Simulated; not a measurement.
## Single-point calculation, with input and output: C

C (Pnma, 8 atoms in the cell), computed with DFT PBE, scalar-relativistic, plane waves, PAW, spin-polarised.

The structure was made by a generator, so it may or may not be a known phase. Figures and captions count atoms from 1; the log counts them from 0 in places.

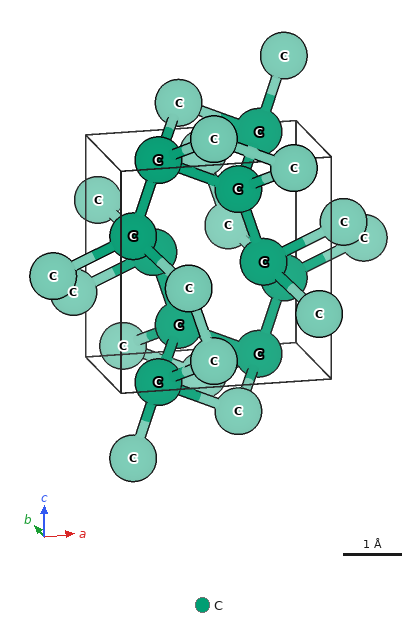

Fig. 1: The input geometry (ball-and-stick view of the cell of the calculation, seen slightly off an axis; neighbours outside the cell are drawn fainter). Near neighbours in the crystal (not all of them lie inside the picture): C has 4 C at 1.41 to 1.56 Å.

Input
```yaml
crystal:
  lattice:
    - [3.7728957, 0.0, 0.0]
    - [0.0, 2.45927718, 0.0]
    - [0.0, 0.0, 3.99902123]
  atoms:
    - { symbol: C, position: [0.10000002, 0.25, 0.66], spin: 1.0 }
    - { symbol: C, position: [0.39999998, 0.75, 0.16], spin: 1.0 }
    - { symbol: C, position: [0.60000002, 0.25, 0.84], spin: 1.0 }
    - { symbol: C, position: [0.89999998, 0.75, 0.34], spin: 1.0 }
    - { symbol: C, position: [0.72, 0.25, 0.505], spin: 1.0 }
    - { symbol: C, position: [0.78, 0.75, 0.005], spin: 1.0 }
    - { symbol: C, position: [0.22, 0.25, 0.995], spin: 1.0 }
    - { symbol: C, position: [0.28, 0.75, 0.495], spin: 1.0 }
basis:
  ecutwfc: 420
kpoints:
  mp_grid: { grid: [4, 8, 4] }
hamiltonian:
  xc: pbe
scf:
  occupations: { method: gaussian, width: 0.1 }
  lower_state_search: "off"
output:
  forces: true
  stress: true
  eigenvalues: true
  populations: true
magnetization:
  spin_polarized: true
```

Hardware: 1 thread of Arm Neoverse V2, 24 GiB of memory available, shared host.

Launch command:
```bash
dft run input.yaml --threads 1 --pin off --max-ram 2560MiB --backend cpu --events-out ev --progress --plain --runs-dir out
```

The program's output
```
Engine: dft, aarch64-unknown-linux-gnu
Pseudopotentials: kind: paw
Pseudopotential: C, paw, valence charge 4, recommended cutoff 420 eV (normal), C.paw
Functional definition: PBE
  parameter kappa = 0.804
  parameter beta = 0.06672455060314922
  exchange = pbe_x(kappa = kappa, mu = beta*pi^2/3)
  correlation = pbe_c(beta = beta)
Crystal: 8 atoms, lattice volume = 37.105 Å³
Basis set: ecut = 420 eV, 737 PW (Γ), exchange–correlation on 54×36×54 points (8 copies of the dense FFT grid, shifted against one another)
Bands: 28, of which v1, the nominal top of the filled ones, is band 16 counted from 1 (15 counted from 0)
Symmetry: 8 space group operations
Space group: Pnma (ITA 62), of the structure as read, at distance tolerance 3.3e-5 Å
Magnetic group: BNS 62.441 (UNI 539), of the structure as read, at distance tolerance 3.3e-5 Å
k-points: 45 of 128
Non-local potential: C, projectors of the file, l = 0: 2, l = 1: 2, l = 2: 1
PAW form: soft (Blöchl's): semilocal exchange-correlation on the pseudo side does not see the compensation charge
PAW one-centre angular grid: C, 110 points (default); XC on 64 Gauss nodes
Initial density: superposition of atomic densities (chi_scale 0.1, normalization cell)
Starting moments: Σ|m| = 8 μB on 8 of 8 sites
Initial wavefunctions: pseudopotential atomic-orbital guess
Functional: x = pbe(κ = 0.804, μ = 0.2195149727645171), c = pbe(β = 0.06672455060314922)
SCF iter   1: F=—  HF=-1986.819642 eV  |F-HF|=—  |Δ(HF+E_count)|=         —  Δρ=1.58e-1 (↑1.16e-1 ↓1.58e-1)  dr2=5.65e0  dr2_m=4.53e0  M=0.210 μB ∫|m|=0.215 μB  β_m=0.30  ethr=3.10e-3  ⟨swp⟩=5.2  Hψ=11502  notcnv=0  defer=2
preconditioner: auto → Kerker (q_TF=auto, 2.662 Å⁻¹)  [metal: Δε(μ)=0.078 eV  Ē_g=18.679 eV  σ=0.100 eV  W_gap=0.38  n_scr=10 (ndim 8)  ℏωp=34.5 eV  f_vac=0.000  D(μ)=0.33/eV (n_scr^D=0)]
spin=Collinear: Kerker preconditioning applied to the charge; magnetization (m = ρ↑ − ρ↓) channel mixes plain (no charge-response kernel on spin).
SCF iter   2: F=—  HF=-1987.897422 eV  |F-HF|=—  |Δ(HF+E_count)|=    1.08e0  Δρ=1.14e-1 (↑8.30e-2 ↓1.14e-1)  dr2=3.27e0  dr2_m=2.25e0  M=0.129 μB ∫|m|=0.132 μB  β_m=0.30  ethr=3.10e-3  ⟨swp⟩=2.0  Hψ=3776  notcnv=0  defer=542
SCF iter   3: F=—  HF=-1987.634019 eV  |F-HF|=—  |Δ(HF+E_count)|=   2.63e-1  Δρ=5.74e-2 (↑5.65e-2 ↓5.74e-2)  dr2=4.36e-2  dr2_m=1.08e0  M=0.108 μB ∫|m|=0.112 μB  β_m=0.30  ethr=3.10e-3  ⟨swp⟩=2.2  Hψ=3986  notcnv=0  defer=542
SCF iter   4: F=—  HF=-1988.092378 eV  |F-HF|=—  |Δ(HF+E_count)|=   4.58e-1  Δρ=4.05e-2 (↑3.99e-2 ↓4.05e-2)  dr2=1.99e-2  dr2_m=5.38e-1  M=0.084 μB ∫|m|=0.090 μB  β_m=0.30  ethr=1.36e-4  ⟨swp⟩=1.2  Hψ=2921  notcnv=0  defer=534
SCF iter   5: F=—  HF=-1988.335655 eV  |F-HF|=—  |Δ(HF+E_count)|=   2.43e-1  Δρ=2.80e-2 (↑2.80e-2 ↓2.79e-2)  dr2=2.47e-3  dr2_m=2.65e-1  M=0.075 μB ∫|m|=0.080 μB  β_m=0.30  ethr=6.21e-5  ⟨swp⟩=2.2  Hψ=3532  notcnv=0  defer=534
SCF iter   6: F=—  HF=-1988.438349 eV  |F-HF|=—  |Δ(HF+E_count)|=   1.03e-1  Δρ=1.98e-2 (↑1.98e-2 ↓1.98e-2)  dr2=1.26e-4  dr2_m=1.33e-1  M=0.054 μB ∫|m|=0.059 μB  β_m=0.30  ethr=7.73e-6  ⟨swp⟩=2.6  Hψ=3485  notcnv=0  defer=534
Mixer restart at iter 6: flushing history
spin-set hold released at iteration 6 (site moments contracting): the magnetisation degrees of freedom join the quasi-Newton model from the next iteration; the mixer history was flushed
SCF iter   7: F=—  HF=-1988.490199 eV  |F-HF|=—  |Δ(HF+E_count)|=   5.19e-2  Δρ=1.42e-2 (↑1.41e-2 ↓1.42e-2)  dr2=1.15e-4  dr2_m=6.81e-2  M=0.033 μB ∫|m|=0.038 μB  β_m=0.65  ethr=3.94e-7  ⟨swp⟩=2.0  Hψ=3355  notcnv=0  defer=534
SCF iter   8: F=—  HF=-1988.543871 eV  |F-HF|=—  |Δ(HF+E_count)|=   5.37e-2  Δρ=3.63e-4 (↑3.63e-4 ↓3.44e-4)  dr2=6.56e-6  dr2_m=4.05e-5  M=0.000 μB ∫|m|=0.003 μB  β_m=0.72  ethr=3.59e-7  ⟨swp⟩=2.6  Hψ=3640  notcnv=0  defer=534
SCF iter   9: F=—  HF=-1988.543916 eV  |F-HF|=—  |Δ(HF+E_count)|=   4.48e-5  Δρ=1.08e-4 (↑1.07e-4 ↓1.08e-4)  dr2=1.94e-6  dr2_m=3.34e-6  M=0.000 μB ∫|m|=0.001 μB  β_m=0.86  ethr=2.05e-8  ⟨swp⟩=2.0  Hψ=3650  notcnv=0  defer=534
iter 10 did not close the SCF: its close was put off for a magnetic moment that had not settled (scf_convergence_deferred on its scf_iter line)
SCF iter  10: F=-1988.543920 eV  HF=-1988.543920 eV  |F-HF|=1.29e-8  |Δ(HF+E_count)|=   4.68e-6  Δρ=1.12e-5 (↑7.81e-6 ↓1.12e-5)  dr2=6.50e-8  dr2_m=1.19e-8  M=0.000 μB ∫|m|=0.000 μB  β_m=0.93  ethr=3.13e-10  ⟨swp⟩=9.1  Hψ=13455  notcnv=0
iter 11 did not close the SCF: its close was put off for a magnetic moment that had not settled (scf_convergence_deferred on its scf_iter line)
SCF iter  11: F=-1988.543921 eV  HF=-1988.543921 eV  |F-HF|=1.53e-9  |Δ(HF+E_count)|=   2.75e-8  Δρ=3.71e-6 (↑3.71e-6 ↓2.13e-6)  dr2=7.45e-9  dr2_m=1.00e-9  M=-0.000 μB ∫|m|=0.000 μB  β_m=0.94  ethr=2.03e-10  ⟨swp⟩=1.9  Hψ=6681  notcnv=0
iter 12 did not close the SCF: its close was put off for a magnetic moment that had not settled (scf_convergence_deferred on its scf_iter line)
SCF iter  12: F=-1988.543921 eV  HF=-1988.543921 eV  |F-HF|=4.55e-11  |Δ(HF+E_count)|=   1.15e-9  Δρ=5.39e-7 (↑4.79e-7 ↓5.39e-7)  dr2=9.02e-11  dr2_m=6.29e-11  M=-0.000 μB ∫|m|=0.000 μB  β_m=0.97  ethr=2.33e-11  ⟨swp⟩=1.0  Hψ=6349  notcnv=0
SCF iter  13: F=-1988.543921 eV  HF=-1988.543921 eV  |F-HF|=2.05e-12  |Δ(HF+E_count)|=  8.41e-11  Δρ=9.34e-8 (↑9.34e-8 ↓6.72e-8)  dr2=6.62e-13  dr2_m=2.03e-12  M=-0.000 μB ∫|m|=0.000 μB  ethr=1.00e-12  ⟨swp⟩=1.0  Hψ=6304  notcnv=0
WARN: the starting moments were not kept: the SCF closed with an absolute magnetisation of 1.6e-6 μB, where they sum to 8 μB in size (8 sites). That is at most 0.1 of that sum. Measured as dr2_m measures the in/out step, that magnetisation stands 3.8e-13 eV from none, at or under the dr2_threshold of 1.0e-7 eV: it is no larger than a step whose dr2_m would equal this threshold. The system may hold no moment; this SCF shows only that its start led to no more than that. To try another start: raise the starting moments (crystal.atoms[].spin, magnetization.per_species, magnetization.initial_magnetization, or on a non-collinear deck that types none of these the spinor_matrix: blocks that start its atoms; where the total moment is fixed, keep their sum and leave initial_magnetization as it is; typed ones take the place of any that the run laid by itself, positive ones on a crystal's lanthanoids without a Hubbard term where scf.initial_density.shell_occupations: [] is typed) or, if the notice of its spin-set hold's release reads "site moments contracting" or "site moments show no strong build", lengthen the hold (scf.mixing.spin_hold: { on: { confirm: 4 } }). Each may lead to a state that holds a moment. A second SCF, from the converged charge density, with the starting moments and any scf.initial_density.shell_occupations laid on it anew, would have followed, and was not run: the deck does not ask for one (magnetization.retry_lost_moments is false, the default). To let it run, set magnetization.retry_lost_moments: true and run the deck again, where that key's refused combinations let it; where memory then withholds it, that run's warning says so.
SCF 1 converged in 13 iterations: F = -1988.543921 eV  dr2 = 6.62e-13
  greatest PAW one-centre occupation: 0.680 electrons in one spin orbital (limit 2), on the C atom at site 2 (counted from 0), in its partial waves of l = 0
```

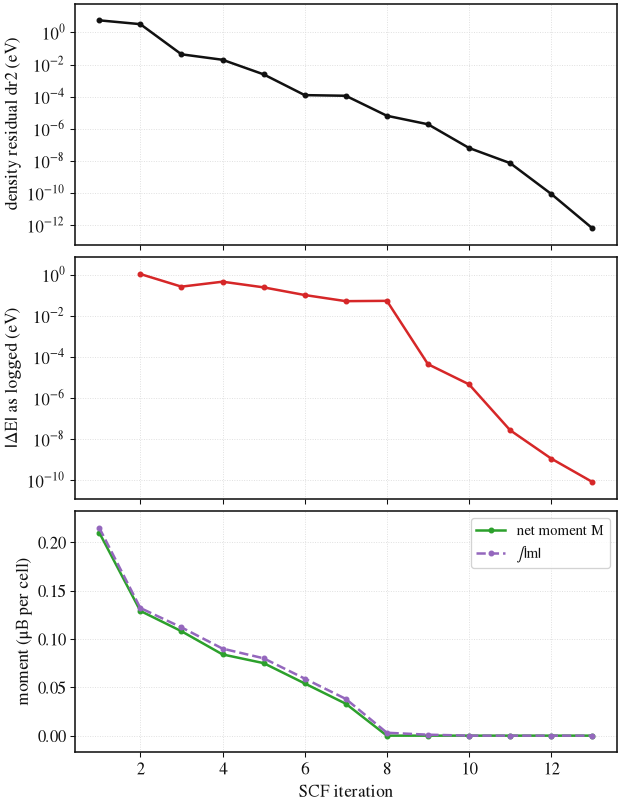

Fig. 2: Convergence of the self-consistent field: density residual dr2, size of the energy change and magnetic moment against the SCF iteration. The residual falls at every step. The net moment goes from 0.2 to 0.0 μB per cell, and ∫|m| falls to zero.

```
SCF converged after 13 iterations
Magnetization: -0.0000 μB (16.0000 up, 16.0000 down)
Absolute magnetization: 0.0000 μB (∫|ρ↑−ρ↓|, with the PAW one-centre terms)
Spin contamination: 0.0000 ħ² per cell (⟨S²⟩ above its minimum at these occupations)
Per-site moments (μB) at R_I (Å): [(7.111846941552829e-8, 0.5833195715980171), (7.111846937899537e-8, 0.5833195715980171), (7.111846939903812e-8, 0.5833195715980173), (7.111846939813898e-8, 0.5833195715980172), (-1.3361968322044897e-7, 0.5833195715980173), (-1.33619683234098e-7, 0.5833195715980172), (-1.3361968322849255e-7, 0.5833195715980171), (-1.3361968326783461e-7, 0.5833195715980171)]
Free energy (F): -1988.543921 eV
Harris-Foulkes:  -1988.543921 eV  (|F-HF|=2.05e-12)
Internal energy: -1988.542374 eV  (E = F + TS)
E sigma→0 (E₀):  -1988.543147 eV
Entropy (-TS):   -0.001547 eV (-0.193 meV/atom)
Fermi energy:    18.278996 eV
--- Per-component energies (eV) ---
  E_band       = 245.878074
  E_kinetic    = 779.371092
  E_local      = -354.123366  (includes V_loc(G=0)·N_el)
  E_nonlocal   = 224.411689
  E_hartree    = 75.015506
  E_xc         = -401.325191
  E_vxc        = -499.311835  (∫ρ·V_xc dr)
  E_paw        = -794.874857  (= ΣΔE_a)
  E_vpaw       = -54.500583  (= ΣTr[D̂ρ^β])
  E_aug_tail   = 0.000065  (compensation charges beyond the density's cutoff)
  E_ewald      = -1517.017313
  E_smearing   = -0.001547  (= −TS)
  E_closure    = 0.000000  (closes the sum)
  Σ components = -1988.543921   (vs F -1988.543921, Δ=0.00e0)
--- Forces (eV/Å), atoms counted from 1 ---
  atom   1  C      5.39116090    -0.00000000    -1.76249359
  atom   2  C     -5.39116090    -0.00000000    -1.76249359
  atom   3  C      5.39116090     0.00000000     1.76249359
  atom   4  C     -5.39116090     0.00000000     1.76249359
  atom   5  C      7.84156034    -0.00000000     0.71154451
  atom   6  C     -7.84156034    -0.00000000     0.71154451
  atom   7  C      7.84156034     0.00000000    -0.71154451
  atom   8  C     -7.84156034    -0.00000000    -0.71154451
  max |Σ_I F_I| component: 4.44e-16 eV/Å
--- Stress (GPa, compression-positive) ---
      156.221939      -0.000000      -0.000000
       -0.000000      83.844685       0.000000
       -0.000000       0.000000     149.773030
  P = ⅓ Tr σ = 129.9466 GPa (1299.466 kbar)
--- Band table (eV; the first three rows and the last of 90) ---
  k-point 0 ↑: bands = ["-7.2383", "-1.3554", "0.3289", "0.6860", "2.9840", "6.3921", "6.7683", "7.9988", "9.0552", "10.9427", "14.1226", "15.3119", "16.0833", "16.7080", "17.8887", "18.9882", "20.3908", "22.1293", "22.1474", "23.0396", "23.5390", "24.4234", "24.9668", "27.1963", "28.2601", "28.8760", "29.6010", "30.1377"]
  k-point 1 ↑: bands = ["-6.7909", "-3.3631", "1.0999", "1.7445", "4.0907", "5.0026", "5.3276", "9.5270", "10.4793", "11.3335", "12.8422", "15.3841", "15.6465", "16.1322", "17.5423", "18.7628", "20.4876", "22.3775", "23.2489", "23.3515", "24.1943", "24.2607", "24.8284", "26.9710", "27.0586", "27.8734", "29.1804", "30.2994"]
  k-point 2 ↑: bands = ["-5.4680", "-5.4680", "2.3164", "2.3164", "3.3194", "3.3194", "8.4581", "8.4581", "10.8845", "10.8845", "13.6589", "13.6589", "16.5365", "16.5365", "17.2546", "17.2546", "21.4969", "21.4969", "23.7345", "23.7345", "24.8709", "24.8709", "25.2863", "25.2863", "27.7268", "27.7268", "28.5475", "28.5475"]
  k-point 44 ↓: bands = ["0.2119", "0.2119", "0.2119", "0.2119", "2.9340", "2.9340", "2.9340", "2.9340", "11.9359", "11.9359", "11.9359", "11.9359", "14.9818", "14.9818", "14.9818", "14.9818", "21.6782", "21.6782", "21.6782", "21.6782", "24.7622", "24.7622", "24.7622", "24.7622", "30.8120", "30.8120", "30.8120", "30.8120"]
--- Löwdin populations: 8 sites ---
  site symbol       q [e]    m [muB]
     0      C      3.8914     0.0000
     1      C      3.8914     0.0000
     2      C      3.8914     0.0000
     3      C      3.8914     0.0000
     4      C      4.0655    -0.0000
     5      C      4.0655    -0.0000
     6      C      4.0655    -0.0000
     7      C      4.0655    -0.0000
  spilling = 0.005388 (of n_electrons = 32.000000)
```

File populations.tsv
```
# site	symbol	l	j	q_up	q_dn
# orbitals = lowdin
# n_electrons = 32.000000
# spilling = 0.005388
0	C	0_2S	-	0.484522	0.484522
0	C	1_2P	-	1.461183	1.461183
1	C	0_2S	-	0.484522	0.484522
1	C	1_2P	-	1.461183	1.461183
2	C	0_2S	-	0.484522	0.484522
2	C	1_2P	-	1.461183	1.461183
3	C	0_2S	-	0.484522	0.484522
3	C	1_2P	-	1.461183	1.461183
4	C	0_2S	-	0.497291	0.497292
4	C	1_2P	-	1.535451	1.535451
5	C	0_2S	-	0.497291	0.497292
5	C	1_2P	-	1.535451	1.535451
6	C	0_2S	-	0.497291	0.497292
6	C	1_2P	-	1.535451	1.535451
7	C	0_2S	-	0.497291	0.497292
7	C	1_2P	-	1.535451	1.535451
```

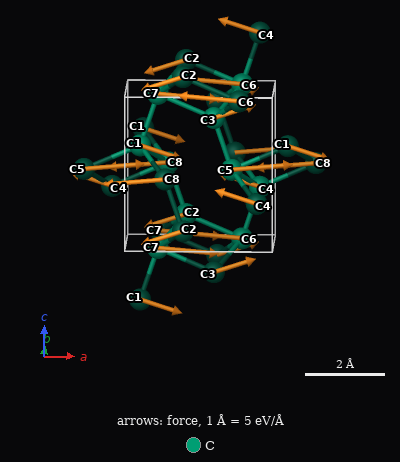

Fig. 3: Forces on the atoms as orange arrows (ball-and-stick view of the cell of the calculation, seen at an oblique angle; neighbours outside the cell are drawn fainter; atoms are numbered from 1 in the order of the input). The largest act on C5, C6, C7, C8 (7.87 eV/Å); C1, C2, C3, C4 (5.67 eV/Å). The geometry is not a stationary point of this energy.

Summary

```tsv
quantity	value
outcome	converged
space group (tolerance 0.01 Å)	Pnma (62)
electrons treated	32
free energy	−1988.5439 eV
Fermi energy	18.279 eV
gap on the k-point mesh	none (metallic)
net moment of the cell	0.00 μB
integrated absolute moment	0.00 μB
pressure	129.95 GPa
largest force (length of the vector)	7.874 eV/Å
wall time	7.5 s
peak memory	0.32 GiB
```

Warnings of the run: some starting moments were not kept. The cell is under a pressure of 130 GPa at this level, so it is not at its equilibrium volume.
